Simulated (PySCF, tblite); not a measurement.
**C7H13BGe: geometry, infrared bands and NMR shifts**

Wanted: the infrared bands and NMR shifts of C7H13BGe (`C=[CH][Ge@@H]([BH]C)[CH2]C#CC`), by calculation.

Computed with tblite 0.8.0 and PySCF 2.14.0, with density-fitted response routines of our own, on a single molecule in the gas phase. Atoms count from 0, in the outputs and in this text.

**1. The molecule as given**

22 atoms, charge 0, multiplicity 1; geometry from: force field or distance geometry start.

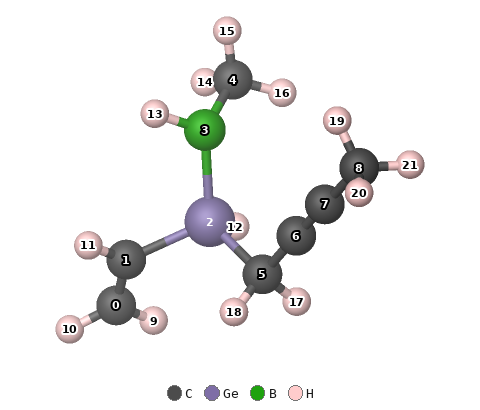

As it starts; carbon dark grey, germanium purple, boron green, hydrogen pink, atoms numbered.

**2. Relaxing the molecule with GFN2-xTB**

Job settings and geometry (Å):

```
{"job": {"kind": "relax", "xc": "GFN2-xTB", "basis": "xTB"}, "charge": 0, "multiplicity": 1}
C     -3.185300    -2.015500     0.466300
C     -2.239100    -1.269200     1.011900
Ge    -1.070400    -0.291600    -0.170900
B     -0.455000     1.418600     0.686400
C     -0.814600     2.752900    -0.097000
C      0.325400    -1.473300    -0.716000
C      1.640900    -0.838600    -0.541300
C      2.747100    -0.326200    -0.395600
C      4.082400     0.264700    -0.228500
H     -3.323100    -2.057000    -0.622400
H     -3.890900    -2.601300     1.074000
H     -2.127000    -1.243700     2.092500
H     -1.955600     0.025200    -1.429800
H     -0.643000     1.500400     1.873400
H     -1.936500     2.857200    -0.169500
H     -0.460700     3.642000     0.448400
H     -0.439900     2.680800    -1.131200
H      0.170500    -1.784600    -1.778400
H      0.298300    -2.434500    -0.141500
H      3.984700     1.146400     0.416500
H      4.799800    -0.469400     0.181800
H      4.481700     0.536100    -1.230600
```

Started as:

```sh
$ OMP_NUM_THREADS=1 python probes_run.py task.json out
```

One launch serves the whole session: the jobs run in the order shown.

Standard output:

```text
step      E/eV     max force
  0    -669.63490    2.362
  1    -669.77334    5.542
  2    -670.00264    1.071
  3    -670.06791    0.838
  4    -670.15072    0.511
  5    -670.18004    0.656
  6    -670.20225    0.315
  7    -670.21466    0.278
  8    -670.22328    0.271
  9    -670.23579    0.227
 10    -670.24654    0.216
 11    -670.25545    0.174
 12    -670.26169    0.168
 13    -670.26721    0.157
 14    -670.27223    0.141
 15    -670.27608    0.155
 16    -670.27903    0.158
 17    -670.28194    0.133
 18    -670.28502    0.123
 19    -670.28776    0.114
 20    -670.28980    0.095
 21    -670.29139    0.095
 22    -670.29294    0.105
 23    -670.29451    0.107
 24    -670.29588    0.108
 25    -670.29701    0.089
 26    -670.29807    0.074
 27    -670.29919    0.086
 28    -670.30045    0.093
 29    -670.30183    0.095
 30    -670.30321    0.095
 31    -670.30451    0.085
 32    -670.30573    0.080
 33    -670.30693    0.099
 34    -670.30812    0.084
 35    -670.30911    0.064
 36    -670.30980    0.055
 37    -670.31031    0.070
 38    -670.31083    0.074
 39    -670.31139    0.070
 40    -670.31192    0.063
 41    -670.31230    0.054
 42    -670.31257    0.041
 43    -670.31281    0.037
 44    -670.31305    0.044
 45    -670.31329    0.048
 46    -670.31353    0.041
 47    -670.31374    0.033
 48    -670.31392    0.034
 49    -670.31407    0.037
 50    -670.31423    0.033
 51    -670.31440    0.034
 52    -670.31461    0.034
 53    -670.31481    0.039
 54    -670.31500    0.037
 55    -670.31519    0.034
 56    -670.31542    0.036
 57    -670.31572    0.046
 58    -670.31605    0.053
 59    -670.31644    0.042
 60    -670.31692    0.045
 61    -670.31757    0.054
 62    -670.31829    0.067
 63    -670.31887    0.060
 64    -670.31922    0.038
 65    -670.31953    0.043
 66    -670.31995    0.057
 67    -670.32039    0.067
 68    -670.32065    0.049
 69    -670.32086    0.027
 70    -670.32095    0.023
 71    -670.32106    0.038
 72    -670.32128    0.062
 73    -670.32163    0.071
 74    -670.32202    0.053
 75    -670.32238    0.037
 76    -670.32274    0.051
 77    -670.32324    0.069
 78    -670.32392    0.086
 79    -670.32465    0.062
 80    -670.32521    0.055
 81    -670.32558    0.052
 82    -670.32575    0.100
 83    -670.32624    0.070
 84    -670.32670    0.053
 85    -670.32718    0.051
 86    -670.32763    0.049
 87    -670.32819    0.058
 88    -670.32896    0.055
 89    -670.32981    0.058
 90    -670.33042    0.051
 91    -670.33080    0.052
 92    -670.33101    0.059
 93    -670.33126    0.048
 94    -670.33151    0.039
 95    -670.33195    0.032
 96    -670.33210    0.027
 97    -670.33234    0.023
 98    -670.33251    0.024
 99    -670.33268    0.021
100    -670.33280    0.022
101    -670.33290    0.022
102    -670.33302    0.023
103    -670.33315    0.063
104    -670.33324    0.106
105    -670.33340    0.048
106    -670.33353    0.059
107    -670.33365    0.046
108    -670.33381    0.031
109    -670.33394    0.034
110    -670.33401    0.023
111    -670.33404    0.012
112    -670.33408    0.018
113    -670.33412    0.020
114    -670.33415    0.013
115    -670.33419    0.017
116    -670.33423    0.023
117    -670.33430    0.036
118    -670.33439    0.033
119    -670.33446    0.019
120    -670.33452    0.020
121    -670.33457    0.026
122    -670.33463    0.030
123    -670.33469    0.023
124    -670.33474    0.020
125    -670.33482    0.032
126    -670.33496    0.049
127    -670.33522    0.074
128    -670.33563    0.081
129    -670.33613    0.055
130    -670.33664    0.060
131    -670.33712    0.065
132    -670.33756    0.077
133    -670.33809    0.058
134    -670.33857    0.044
135    -670.33895    0.045
136    -670.33919    0.081
137    -670.33940    0.070
138    -670.33974    0.042
139    -670.34013    0.039
140    -670.34049    0.056
141    -670.34085    0.067
142    -670.34117    0.067
143    -670.34156    0.049
144    -670.34192    0.055
145    -670.34223    0.065
146    -670.34256    0.045
147    -670.34288    0.035
148    -670.34363    0.073
149    -670.34454    0.105
150    -670.34596    0.127
151    -670.34732    0.129
152    -670.34578    0.203
153    -670.34931    0.068
154    -670.34966    0.132
155    -670.35104    0.050
156    -670.35216    0.086
157    -670.35299    0.069
158    -670.35430    0.080
159    -670.35501    0.113
160    -670.35575    0.106
161    -670.35626    0.137
162    -670.35681    0.053
163    -670.35724    0.051
164    -670.35810    0.072
165    -670.35888    0.084
166    -670.35963    0.065
167    -670.36074    0.097
168    -670.36186    0.070
169    -670.36317    0.091
170    -670.36458    0.110
171    -670.36604    0.081
172    -670.36716    0.081
173    -670.36801    0.081
174    -670.36913    0.093
175    -670.36988    0.071
176    -670.36970    0.276
177    -670.37094    0.051
178    -670.37126    0.084
179    -670.37181    0.079
180    -670.37200    0.050
181    -670.37217    0.022
182    -670.37223    0.030
183    -670.37235    0.023
184    -670.37247    0.026
185    -670.37257    0.033
186    -670.37266    0.040
187    -670.37276    0.041
188    -670.37288    0.032
189    -670.37300    0.029
190    -670.37312    0.029
191    -670.37324    0.038
192    -670.37336    0.047
193    -670.37350    0.038
194    -670.37370    0.025
195    -670.37388    0.026
196    -670.37410    0.039
197    -670.37439    0.039
198    -670.37488    0.050
199    -670.37543    0.078
200    -670.37564    0.062
201    -670.37606    0.123
202    -670.37633    0.107
203    -670.37679    0.051
204    -670.37712    0.060
205    -670.37751    0.051
206    -670.37788    0.042
207    -670.37821    0.041
208    -670.37844    0.029
209    -670.37862    0.026
210    -670.37870    0.025
211    -670.37875    0.023
212    -670.37879    0.023
213    -670.37885    0.017
214    -670.37893    0.023
215    -670.37901    0.030
216    -670.37911    0.019
217    -670.37918    0.017
218    -670.37923    0.021
219    -670.37928    0.025
220    -670.37933    0.019
221    -670.37940    0.014
222    -670.37946    0.018
223    -670.37952    0.019
224    -670.37959    0.016
225    -670.37968    0.013
226    -670.37976    0.018
227    -670.37983    0.027
228    -670.37988    0.023
229    -670.37994    0.020
230    -670.38001    0.014
231    -670.38008    0.018
232    -670.38012    0.022
233    -670.38016    0.016
234    -670.38019    0.012
235    -670.38024    0.013
236    -670.38029    0.014
237    -670.38033    0.013
238    -670.38037    0.014
239    -670.38040    0.011
240    -670.38043    0.013
241    -670.38046    0.013
242    -670.38049    0.013
243    -670.38054    0.019
244    -670.38061    0.025
245    -670.38073    0.025
246    -670.38089    0.034
247    -670.38107    0.033
248    -670.38123    0.026
249    -670.38137    0.035
250    -670.38153    0.038
251    -670.38167    0.032
252    -670.38184    0.024
253    -670.38191    0.025
254    -670.38211    0.035
255    -670.38227    0.031
256    -670.38242    0.024
257    -670.38252    0.023
258    -670.38260    0.017
259    -670.38266    0.022
260    -670.38269    0.021
261    -670.38275    0.018
262    -670.38280    0.019
263    -670.38287    0.030
264    -670.38295    0.037
265    -670.38307    0.038
266    -670.38323    0.028
267    -670.38344    0.033
268    -670.38366    0.033
269    -670.38385    0.033
270    -670.38399    0.028
271    -670.38410    0.030
272    -670.38421    0.026
273    -670.38432    0.035
274    -670.38446    0.028
275    -670.38459    0.031
276    -670.38473    0.030
277    -670.38489    0.024
278    -670.38497    0.021
279    -670.38507    0.018
280    -670.38517    0.025
281    -670.38529    0.028
282    -670.38539    0.025
283    -670.38550    0.027
284    -670.38563    0.027
285    -670.38581    0.033
286    -670.38605    0.038
287    -670.38620    0.061
288    -670.38643    0.045
289    -670.38657    0.029
290    -670.38679    0.037
291    -670.38688    0.039
292    -670.38701    0.031
293    -670.38717    0.036
294    -670.38726    0.029
295    -670.38737    0.034
296    -670.38747    0.024
297    -670.38753    0.014
298    -670.38757    0.011
299    -670.38758    0.010
300    -670.38759    0.008
```

Wall time 12 s (1 thread of Intel Xeon at 2.50GHz, shared host); peak memory 0.18 GiB.

Along the way: (not every step is listed)

```tsv
step	energy from step 0 (eV)	largest force (eV/Å)
0	0.0000	2.3616
1	-0.1384	5.5420
2	-0.3677	1.0707
3	-0.4330	0.8380
4	-0.5158	0.5109
5	-0.5451	0.6564
6	-0.5674	0.3148
7	-0.5798	0.2784
8	-0.5884	0.2707
36	-0.6749	0.0549
64	-0.6843	0.0382
92	-0.6961	0.0594
120	-0.6996	0.0205
148	-0.7087	0.0726
176	-0.7348	0.2760
204	-0.7422	0.0601
232	-0.7452	0.0216
260	-0.7478	0.0208
288	-0.7515	0.0447
295	-0.7525	0.0342
296	-0.7526	0.0242
297	-0.7526	0.0137
298	-0.7527	0.0114
299	-0.7527	0.0101
300	-0.7527	0.0081
```

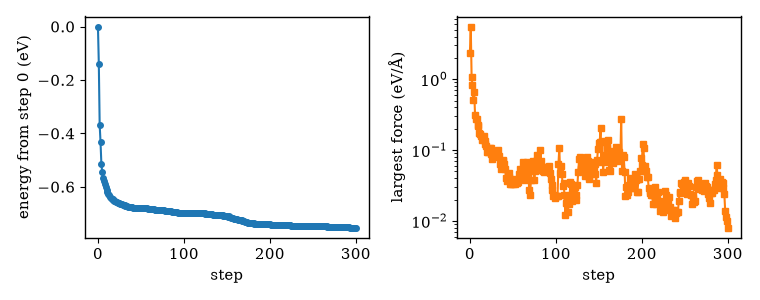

Energy and force, step by step.

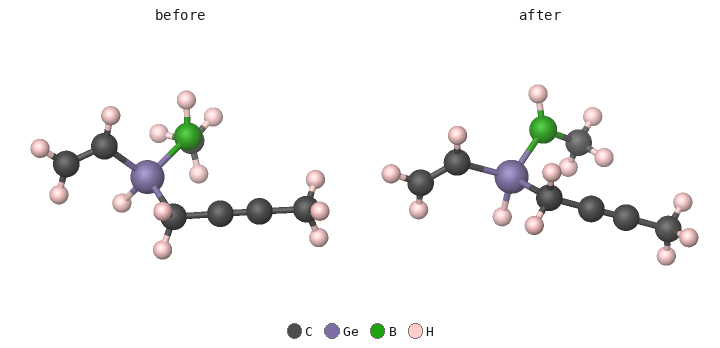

The geometry before (left) and after (right).

Distances of close pairs at the start and the end, largest changes first:

```tsv
bond	before (Å)	after (Å)	change (Å)
Ge2–C5	1.908	2.024	+0.115
Ge2–H12	1.571	1.520	-0.051
C4–H14	1.129	1.090	-0.039
C1–Ge2	1.929	1.967	+0.038
B3–H13	1.205	1.171	-0.034
C5–C6	1.471	1.438	-0.033
B3–C4	1.589	1.559	-0.030
C5–H18	1.120	1.093	-0.027
```

The final coordinates are the input of the step that follows.

[end of part 1 of 2]
